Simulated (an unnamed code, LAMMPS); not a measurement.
# Ionic liquid MMIM+ methanesulfonate with water at 400 K (135 atoms): support functions against a reference, part 3 of 4

Wanted: errors and times of a linear-scaling basis for ionic liquid MMIM+ methanesulfonate with water at 400 K (135 atoms). A setting counts as converged where the r.m.s. difference of forces stays under 1 % of the r.m.s. force.

unnamed code; Kohn-Sham DFT, PBE+D3(BJ), PAW (set soft_2), plane waves.

The cell: 30 C, 10 N, 70 H, 5 S and 20 O. The network of contacts between molecules at the start is that of the classical potential that made the cell. The density was typed from a rule of thumb and may lie off the real one at this temperature. Sampling is at Γ alone, for a cell whose shortest periodic width is 11 Å.

So far. Step 11 (Support functions medium, radius 4.12 Å): Forces differ from the reference by 0.81 meV/Å r.m.s., 0.070 % of their size, well within a tolerance of 1 %; the energy by -0.48 meV/atom. It took 12 times the reference's time (shared host, so rough).

**12. Support functions medium, radius 4.63 Å**

Level of this step: Kohn-Sham DFT, PBE+D3(BJ), PAW (set soft_2), localised support functions (medium) (unnamed code).

The radius confines each support function; a larger one gives more freedom and more work per atom. Besides, the program derives a nominal cutoff of 464 eV for this run, against the reference's 750.

Input file input.yaml:

```yaml
crystal:
  lattice:
    - [11.1955, 0.0, 0.0]
    - [0.0, 11.1955, 0.0]
    - [0.0, 0.0, 11.1955]
  atoms:
    [... the 135 atom lines of step 3 ...]
kpoints:
  mp_grid: { grid: [1, 1, 1] }
hamiltonian:
  xc: pbe
  dispersion: d3bj
scf:
  occupations: { method: fixed }
  eigensolver: { kind: { support_functions: { accuracy: medium, radius: 4.63 } } }
  max_iter: 150
output:
  forces: true
  eigenvalues: true
```

Launch:

```sh
$ dft run input.yaml --threads 4 --pin off --max-ram 8192MiB --backend cpu --events-out ev --progress --plain --runs-dir out
```

Numbers of over 12 decimals in the logs are rounded to 6 here.

Log:

```text
[...]
Crystal: 135 atoms, lattice volume = 1403.235 Å³
Basis set: ecut = 464 eV, 31799 PW (Γ), exchange–correlation on 180×180×180 points (8 copies of the dense FFT grid, shifted against one another)
Bands: 234, of which v1, the nominal top of the filled ones, is band 195 counted from 1 (194 counted from 0)
Symmetry: 1 space group operations
k-points: 1
[...]
SCF iter   1: F=—  HF=-28363.132142 eV  |F-HF|=—  |Δ(HF+E_count)|=         —  Δρ=1.16e-1  dr2=1.99e2  ethr=1.00e-1
[...]
SCF iter  12: F=—  HF=-28342.581401 eV  |F-HF|=—  |Δ(HF+E_count)|=   1.10e-4  Δρ=1.69e-5  dr2=9.34e-6  ethr=8.27e-9  κ⁻¹=1.5e-5(r=7)
SCF iter  13: F=-28342.581479 eV  HF=-28342.581480 eV  |F-HF|=9.25e-7  |Δ(HF+E_count)|=   7.88e-5  Δρ=1.06e-5  dr2=2.56e-6  ethr=2.40e-9
SCF 1 converged in 13 iterations: F = -28342.582097 eV  dr2 = 2.56e-6
[...]
SCF converged after 13 iterations
[...]
Free energy (F): -28342.582097 eV
[...]
Internal energy: -28342.582097 eV  (E = F + TS)
E sigma→0 (E₀):  -28342.582097 eV
Fermi energy:    0.041795 eV
[...]
Σ components = -28342.582097   (vs F -28342.582097, Δ=0.00e0)
--- Forces (eV/Å), atoms counted from 1 ---
  atom   1  C      1.72874835     1.03641076     0.08913240
  atom   2  N      0.84786345    -1.38444204    -1.85405651
  atom   3  C     -1.04626165     0.81353386     1.63584441
  atom   4  C     -0.28773257    -2.35553163    -0.62972298
[...]
atom 135  H      0.71518847    -0.62042009     0.78464977
  max |Σ_I F_I| component: 8.45e-4 eV/Å
--- Band table (eV) ---
[...]
```

Run time: 5.8 min. Hardware: 4 threads of Intel Xeon 6975P-C (Granite Rapids), shared host; peak memory 6.6 GiB; 23 min of CPU time.

Keys that differ from the reference: basis.ecutwfc removed, support_functions.accuracy = "medium", support_functions.radius = 4.63 and scf.max_iter = 150.

Forces differ from the reference by 0.82 meV/Å r.m.s., 0.070 % of their size, well within a tolerance of 1 %; the energy by -0.48 meV/atom. It took 18 times the reference's time (shared host, so rough).

**13. Support functions medium, radius 5.15 Å**

The radius confines each support function; a larger one gives more freedom and more work per atom.

input.yaml, the sections that differ from step 12:

```yaml
scf:
  occupations: { method: fixed }
  eigensolver: { kind: { support_functions: { accuracy: medium, radius: 5.15 } } }
  max_iter: 150
# crystal, kpoints, hamiltonian, output: as in step 12
```

Log:

```text
Warning: scf.eigensolver.kind.support_functions: disabling space-group detection — the functions' gradient is summed over unrotated k-points, so no spatial operation reduces the k-mesh or symmetrises the density; time reversal is kept, so that k and −k are solved as one point where they differ and the mesh holds both, and exact exchange and, on two spinor components, a DFT+U term hold to it where the run has them: [...]
Warning: basis.ecutwfc = 464 eV, auto-derived: no grid that the accuracy of the support functions lays serves the files at the lower one that their records recommend; a deck with other species or settings can derive another value
settings of this run that can trade accuracy for cost: scf.eigensolver.kind.support_functions [...]
Engine: dft, x86_64-unknown-linux-gnu
Pseudopotentials: kind: paw
Pseudopotential: C, paw, valence charge 4, recommended cutoff 420 eV (normal), C.paw
Pseudopotential: N, paw, valence charge 5, recommended cutoff 420 eV (normal), N.paw
Pseudopotential: H, paw, valence charge 1, recommended cutoff 420 eV (normal), H.paw
Pseudopotential: S, paw, valence charge 6, recommended cutoff 420 eV (normal), S.paw
Pseudopotential: O, paw, valence charge 6, recommended cutoff 420 eV (normal), O.paw
[... 5 lines on functional and potentials left out ...]
Error: memory limit exceeded: the `scf loop` phase needs 8.35 GiB against the run's memory maximum of 8.00 GiB; largest carriers: support functions 6.93 GiB, unmodelled-tail allowance 0.36 GiB, density mixer 0.31 GiB, support function tables 0.30 GiB, ion tables 0.25 GiB; [...]
with nothing else changed it takes a maximum of at least 8.36 GiB, with nothing to spare, and 9.19 GiB leaves up to a tenth: --max-ram 9.19GiB where that set the maximum, else more of the term that did, and with no share typed, where 9.19 GiB is over 0.88 of the host's memory or its container's limit, [...]
```

Run time: 7.4 s. Hardware: 4 threads; peak memory 0.86 GiB.

The run ended with an error.

The program's message: “Error: memory limit exceeded: the `scf loop` phase needs 8.35 GiB against the run's memory maximum of 8.00 GiB; largest carriers: support functions 6.93 GiB, unmodelled-tail allowance 0.36 GiB, densit …”

The refusal is over memory: the job needs 8.35 GiB where 8.00 GiB were allowed.

**14. Support functions medium, radius 5.15 Å**

After the refusal for memory the run is tried again with basis.xc_grid typed, in the hope of saving memory. Against the reference, the basis becomes support functions and the exchange-correlation grid changes.

input.yaml, as its differences from that of step 13:

```diff
@@ -19 +19,3 @@
   eigenvalues: true
+basis:
+  xc_grid: 1
```

Log:

```text
Warning: scf.eigensolver.kind.support_functions: disabling space-group detection — the functions' gradient is summed over unrotated k-points, so no spatial operation reduces the k-mesh or symmetrises the density; time reversal is kept, so that k and −k are solved as one point where they differ and the mesh holds both, and exact exchange and, on two spinor components, a DFT+U term hold to it where the run has them: [...]
Warning: basis.ecutwfc = 464 eV, auto-derived: no grid that the accuracy of the support functions lays serves the files at the lower one that their records recommend; a deck with other species or settings can derive another value
Warning: support functions under the default level of basis.xc_grid: at basis.xc_grid: 1 exchange and correlation are summed on fewer points, where forces can miss the bounds of the functions' level; take no difference of energies between a run at 1 and one at another level, and run at basis.xc_grid: [...]
settings of this run that can trade accuracy for cost: scf.eigensolver.kind.support_functions [...]
Engine: dft, x86_64-unknown-linux-gnu
Pseudopotentials: kind: paw
Pseudopotential: C, paw, valence charge 4, recommended cutoff 420 eV (normal), C.paw
Pseudopotential: N, paw, valence charge 5, recommended cutoff 420 eV (normal), N.paw
Pseudopotential: H, paw, valence charge 1, recommended cutoff 420 eV (normal), H.paw
Pseudopotential: S, paw, valence charge 6, recommended cutoff 420 eV (normal), S.paw
Pseudopotential: O, paw, valence charge 6, recommended cutoff 420 eV (normal), O.paw
[... 5 lines on functional and potentials left out ...]
Error: memory limit exceeded: the `scf loop` phase needs 8.32 GiB against the run's memory maximum of 8.00 GiB; largest carriers: support functions 6.93 GiB, unmodelled-tail allowance 0.36 GiB, density mixer 0.31 GiB, support function tables 0.30 GiB, iteration grids 0.19 GiB; [...]
with nothing else changed it takes a maximum of at least 8.33 GiB, with nothing to spare, and 9.16 GiB leaves up to a tenth: --max-ram 9.16GiB where that set the maximum, else more of the term that did, and with no share typed, where 9.16 GiB is over 0.88 of the host's memory or its container's limit, [...]
```

The job ended after 7.3 s (4 threads; peak memory 0.77 GiB).

The run ended with an error.

The program's message: “Error: memory limit exceeded: the `scf loop` phase needs 8.32 GiB against the run's memory maximum of 8.00 GiB; largest carriers: support functions 6.93 GiB, unmodelled-tail allowance 0.36 GiB, densit …”

The refusal is over memory: the job needs 8.32 GiB where 8.00 GiB were allowed.

**15. Support functions medium, radius 2.92 Å**

The radius confines each support function; a larger one gives more freedom and more work per atom.

input.yaml, the sections that differ from step 14:

```yaml
scf:
  occupations: { method: fixed }
  eigensolver: { kind: { support_functions: { accuracy: medium, radius: 2.92 } } }
  max_iter: 150
# crystal, kpoints, hamiltonian, output: as in step 14
# basis: removed
```

Log:

```text
Warning: scf.eigensolver.kind.support_functions: disabling space-group detection — the functions' gradient is summed over unrotated k-points, so no spatial operation reduces the k-mesh or symmetrises the density; time reversal is kept, so that k and −k are solved as one point where they differ and the mesh holds both, and exact exchange and, on two spinor components, a DFT+U term hold to it where the run has them: [...]
Warning: basis.ecutwfc = 464 eV, auto-derived: no grid that the accuracy of the support functions lays serves the files at the lower one that their records recommend; a deck with other species or settings can derive another value
settings of this run that can trade accuracy for cost: scf.eigensolver.kind.support_functions [...]
Engine: dft, x86_64-unknown-linux-gnu
Pseudopotentials: kind: paw
Pseudopotential: C, paw, valence charge 4, recommended cutoff 420 eV (normal), C.paw
Pseudopotential: N, paw, valence charge 5, recommended cutoff 420 eV (normal), N.paw
Pseudopotential: H, paw, valence charge 1, recommended cutoff 420 eV (normal), H.paw
Pseudopotential: S, paw, valence charge 6, recommended cutoff 420 eV (normal), S.paw
Pseudopotential: O, paw, valence charge 6, recommended cutoff 420 eV (normal), O.paw
[... 5 lines on functional and potentials left out ...]
Error: SCF: the radius of support functions is under 3.27 Å, the least for these sites at the functions' level (scf.eigensolver.kind.support_functions.accuracy). Use scf.eigensolver.kind: auto, or type scf.eigensolver.kind.support_functions.radius at least as long, [...]
```

It took 5.6 s on 4 threads; peak memory 0.45 GiB.

The program refuses radii under 3.27 Å for these atoms at this level.

Runs without a result: support functions medium, radius 5.15 Å (refused); support functions medium, radius 5.15 Å (refused).

**16. Cost against change**

Each row is set against the plane-wave reference (Kohn-Sham DFT, PBE+D3(BJ), PAW (set soft_2), plane waves; r.m.s. force component 1.16 eV/Å). Energies are set beside the reference only for runs with its functional, potentials and electron count. Times are for 4 threads of Intel Xeon 6975P-C (Granite Rapids), shared host. The reference's time includes the DOS, ELF, the stress and grids, which some other runs skip.

| run | Δ force, r.m.s. (meV/Å) | share of r.m.s. force (%) | Δ energy (meV/atom) | Δ gap (eV) | cycles | time | host memory (GiB) |
| --- | --- | --- | --- | --- | --- | --- | --- |
| reference | - | - | - | - | 10 | 18 s | 1.8 |
| plane waves at 750 eV (750 eV) | 5.50 | 0.475 | -3.81 | -6.0e-4 | 10 | 20 s | 3.5 |

**17. All settings compared**

Differences are against the run with plane waves at 750 eV (Kohn-Sham DFT, PBE+D3(BJ), PAW (set soft_2), plane waves), whose r.m.s. force component is 1.16 eV/Å. Energies are set beside the reference only for runs with its functional, potentials and electron count. Times are for 4 threads of Intel Xeon 6975P-C (Granite Rapids), shared host.

```csv
run,"Δ force, r.m.s. (meV/Å)",share of r.m.s. force (%),Δ energy (meV/atom),Δ gap (eV),cycles,time,host memory (GiB)
reference,-,-,-,-,10,20 s,3.5
support functions medium,0.883,0.0763,-0.479,1.0e-4,13,2.1 min,4.5
support functions low,0.907,0.0785,-0.464,8.0e-4,12,91 s,3.1
support functions high,0.758,0.0656,-0.514,0,18,8.5 min,7.7
"support functions medium, radius 3.33 Å",0.912,0.0789,-0.479,0,13,2.3 min,4.3
"support functions medium, radius 3.6 Å",0.843,0.0729,-0.479,3.0e-4,13,2.6 min,4.8
"support functions medium, radius 3.84 Å",0.826,0.0714,-0.479,2.0e-4,13,3.5 min,5.3
"support functions medium, radius 4.12 Å",0.815,0.0705,-0.479,2.0e-4,13,4.1 min,5.9
"support functions medium, radius 4.63 Å",0.816,0.0705,-0.479,2.0e-4,13,5.8 min,6.6
```

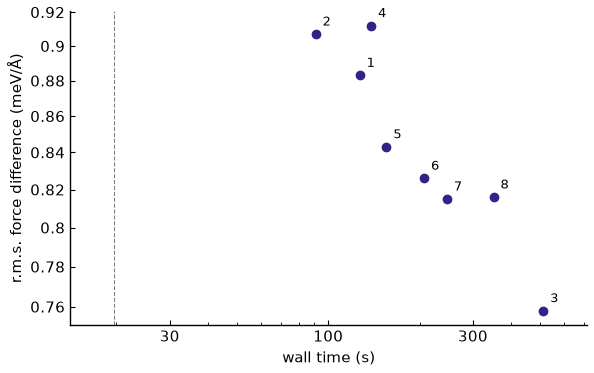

Force difference from the reference against wall time; the dashed line marks the reference's time. Points: 1 support functions medium; 2 support functions low; 3 support functions high; 4 support functions medium, radius 3.33 Å; 5 support functions medium, radius 3.6 Å; 6 support functions medium, radius 3.84 Å; 7 support functions medium, radius 4.12 Å; 8 support functions medium, radius 4.63 Å.

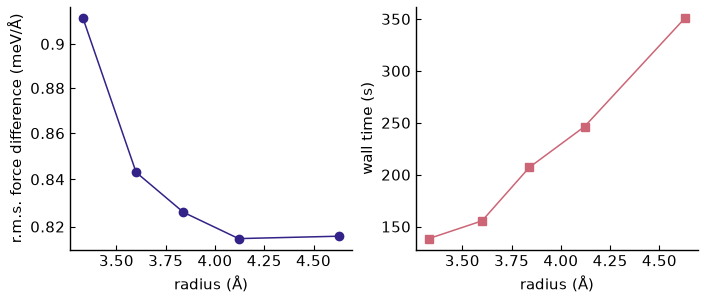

Force difference and time against the radius.

**18. The first run in detail**

The first run, on the default basis, asked for the full analyses, so its electronic structure is set out here.

Neighbours are counted within 1.34 Å (H-C), 1.21 Å (H-O), 1.77 Å (C-C), 1.79 Å (C-N), 2.21 Å (C-S), 1.88 Å (O-S).

Length of the force by element and coordination:

| element | coordination | atoms | mean length of the force (eV/Å) | spread | least | most |
| --- | --- | --- | --- | --- | --- | --- |
| C | all | 30 | 2.11 | 0.844 | 0.543 | 4.03 |
| C | 3 | 15 | 1.72 | 0.738 | 0.543 | 3.31 |
| C | 4 | 15 | 2.50 | 0.76 | 1.12 | 4.03 |
| H | all | 70 | 1.17 | 0.627 | 0.213 | 4.03 |
| N | all | 10 | 1.83 | 0.871 | 0.571 | 3.02 |
| O | all | 20 | 2.21 | 1.51 | 0.524 | 6.69 |
| O | 1 | 15 | 2.67 | 1.47 | 0.757 | 6.69 |
| O | 2 | 5 | 0.810 | 0.202 | 0.524 | 1.06 |
| S | all | 5 | 3.69 | 1.49 | 2.37 | 6.55 |

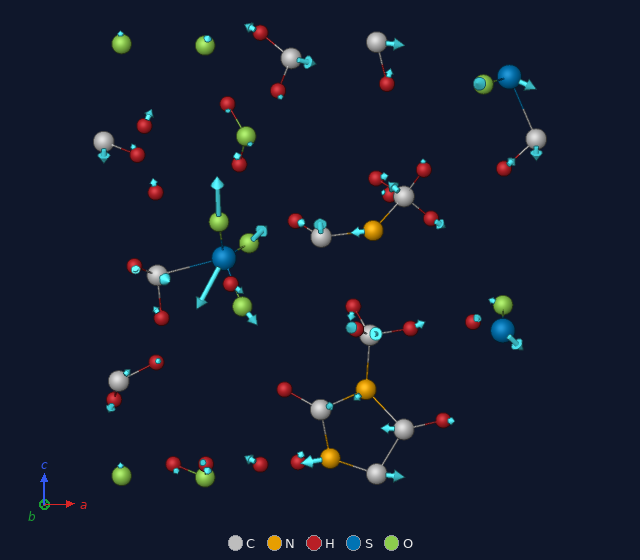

Forces as arrows; the longest in the cell is 6.69 eV/Å. Drawn is a slice 4 Å thick, seen along the normal of the ac plane. Bonds to atoms that aren't drawn are left out.

Löwdin charges by element and coordination (they lack the spilled electrons, 0.050 e an atom on average):

```
element  coordination  atoms  mean charge (e)  spread    least    most
      C           all     30           -0.231   0.254   -0.694   0.102
      C             3     15          -0.0078  0.0651  -0.0759   0.102
      C             4     15           -0.453   0.160   -0.694  -0.326
      H           all     70            0.244  0.0576    0.164   0.393
      N           all     10           0.0609  0.0094   0.0506  0.0753
      O           all     20           -0.799  0.0347   -0.854  -0.719
      O             1     15           -0.814  0.0227   -0.854  -0.766
      O             2      5           -0.754  0.0239   -0.788  -0.719
      S           all      5             2.39  0.0333     2.35    2.44
```

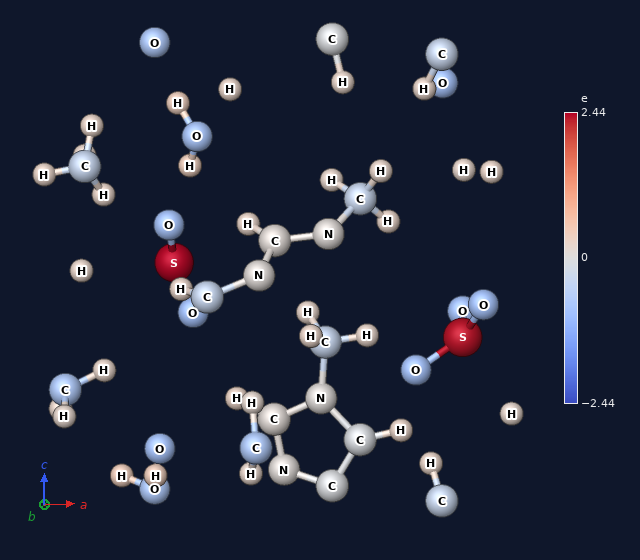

Atoms coloured by Löwdin charge. Drawn is a slice 4 Å thick, seen along the normal of the ac plane. Bonds to atoms that aren't drawn are left out.

Density of states as counts of states in windows of 1 eV (from the Fermi level), total and the larger projections:

```csv
from (eV),to (eV),total,C p,O p,H s,N p,C s
-14,-13,7.3,0.2,0.0,1.1,2.7,3.3
-13,-12,19.8,0.8,0.2,4.8,2.3,8.6
-12,-11,1.9,0.5,0.0,0.3,0.6,0.3
-11,-10,8.8,2.8,0.0,1.1,3.0,1.4
-10,-9,11.3,3.9,0.7,2.1,1.0,2.2
-9,-8,15.9,4.9,2.0,3.5,1.2,1.6
-8,-7,16.0,5.0,2.7,1.9,4.3,0.2
-7,-6,46.8,18.8,5.5,9.7,7.8,1.4
-6,-5,39.3,12.1,11.2,6.1,2.4,0.4
-5,-4,40.6,20.7,4.8,11.4,1.9,0.1
-4,-3,13.2,4.8,4.6,2.8,0.2,0.0
-3,-2,31.9,3.1,20.0,1.9,5.2,0.1
-2,-1,34.7,9.4,21.8,1.1,0.9,0.2
-1,0,28.8,3.4,24.1,0.3,0.1,0.2
0,1,1.0,0.0,1.0,0.0,0.0,0.0
1,3,0.0,0.0,0.0,0.0,0.0,0.0
3,4,11.3,6.5,0.0,0.7,3.3,0.1
4,5,10.7,6.3,0.1,1.5,1.1,0.5
```

With fixed occupations the program's Fermi level is the highest filled level; weight inside the gap is the broadening of levels at its edges.

Between -23 and -14 eV lie 73 more states.

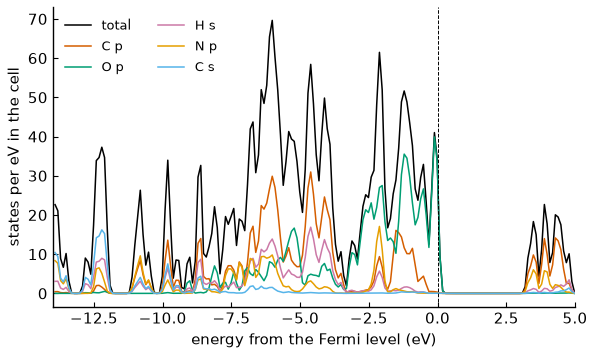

Total and projected density of states, with the broadening of the input.

The levels nearest the highest filled one (over half full), pooled over k-points and spins:

```csv
level less the highest filled one (eV),occupation
-0.223,2
-0.178,2
-0.0933,2
-0.0806,2
-0.0426,2
0,2
3.33,0
3.50,0
3.56,0
3.85,0
3.9,0
4.01,0
```

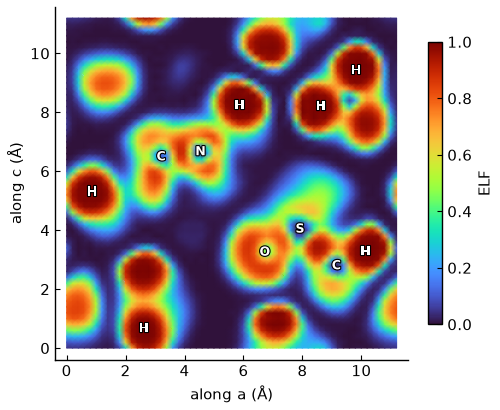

ELF in the ac plane at fractional y = 0.394, with atoms of N and C and H and S and O within 0.2 Å of it. It is the smooth field of the valence electrons, not physical close to the nuclei. The map starts off the cell's origin, so that atoms lie inside it.

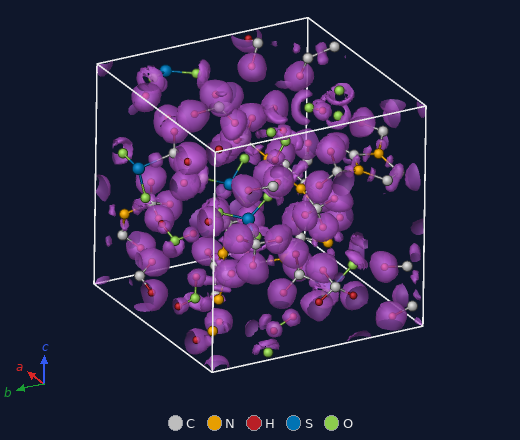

Surface of ELF = 0.85. Bonds to atoms that aren't drawn are left out.

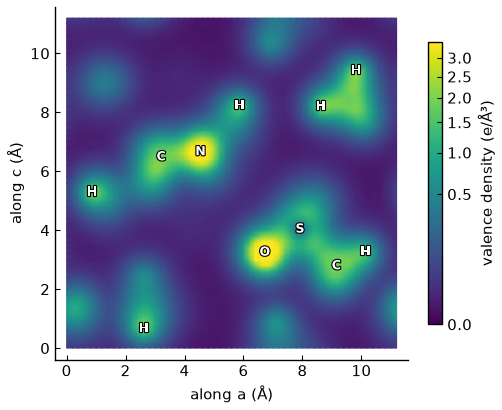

Valence density in the ac plane at fractional y = 0.394, with atoms of N and C and H and S and O within 0.2 Å of it. It is the smooth field of the valence electrons, not physical close to the nuclei. The map starts off the cell's origin, so that atoms lie inside it. The colour scale is stretched toward low values.

Mean Löwdin charges: C -0.23, H +0.24, N +0.06, O -0.80, S +2.39 e (they miss 1.7 % of the electrons, so they add up to more than the cell's charge). The largest share in the top eV of filled states is O p (86 % of the projected weight), and in the lowest eV of empty states C p (63 % of the projected weight).

(Part 3 of 4 ends here.)

[Logs are printed without paths, hosts, clocks, repeated set-up lines and the standing remarks that a program may print on its own settings, such as how far it seeks lower states.]

[Hosts, paths, dates, database ids (printed as entryN), source tags and the programs' standing remarks are cut or masked in the printed files.]
